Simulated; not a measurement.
# Ligand exchange: Cd(CH3)F + H2S → Cd(CH3)(SH) + HF

Species: Cd(CH3)F, singlet; H2S (hydrogen sulfide) `S`, singlet; Cd(CH3)(SH), singlet; HF (hydrogen fluoride), singlet. The partners trade F for SH: Cd–F and H–SH bonds give way to Cd–SH and H–F.

Shapes, held fixed at every level: PBE0-D4/def2-TZVP. Programs: an electronic-structure code. Electronic energies: no zero-point or thermal term.

| level | kind | ΔE (kJ/mol) | less CCSD(T)/def2-TZVPP | core time (sum over the molecules) |
| --- | --- | --- | --- | --- |
| SPW92/def2-TZVPP | LDA | -42.1 | +0.4 | 6.5 s |
| r2SCAN-D4/def2-TZVPP | meta-GGA | -32.9 | +9.6 | 26 s |
| B3LYP-D4/def2-TZVPP | global hybrid | -32.0 | +10.5 | 22 s |
| r2SCAN0-D4/def2-TZVPP | global hybrid | -42.7 | -0.2 | 21 s |
| CCSD(T)/def2-SVP | coupled cluster or CI | -31.8 | +10.7 | 28 s |
| CCSD/def2-TZVPP | coupled cluster or CI | -40.9 | +1.6 | – |
| CCSD(T)/def2-TZVPP | coupled cluster or CI | -42.5 | 0.0 | 6.7 min |

The highest level, CCSD(T)/def2-TZVPP, gives ΔE = -42.5 kJ/mol; the levels span -42.7 to -31.8. The column of differences is taken from that level and isn't an error. No measured value is set beside it here. For atoms past krypton def2 sets carry core potentials with scalar relativity. Outer-core shells of Cd are correlated in most correlated rows, in sets that cover them unevenly. Core time is wall time times threads, on shared x86 and Arm servers, and rough.

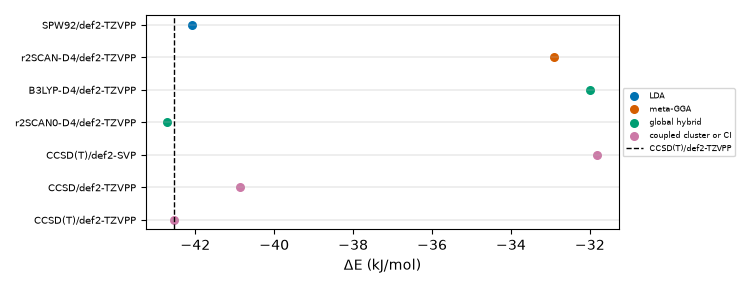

The values of the table, level by level.

Timing: 27 timed runs behind this (inputs of 2 to 7 atoms) took 0.15 s to 1.9 min of wall time each (median 1.2 s), on 2 threads (processor not recorded). For example: B3LYP-D4/def2-TZVPP single point (4 runs), 0.25 to 7.5 s each; r2SCAN-D4/def2-TZVPP single point (4 runs), 0.45 to 8 s each; r2SCAN0-D4/def2-TZVPP single point (4 runs), 0.45 to 5.5 s each; CCSD(T)/def2-TZVPP single point (4 runs), 0.25 s to 1.9 min each. Each time covers all that its run computed. The program was a development build.
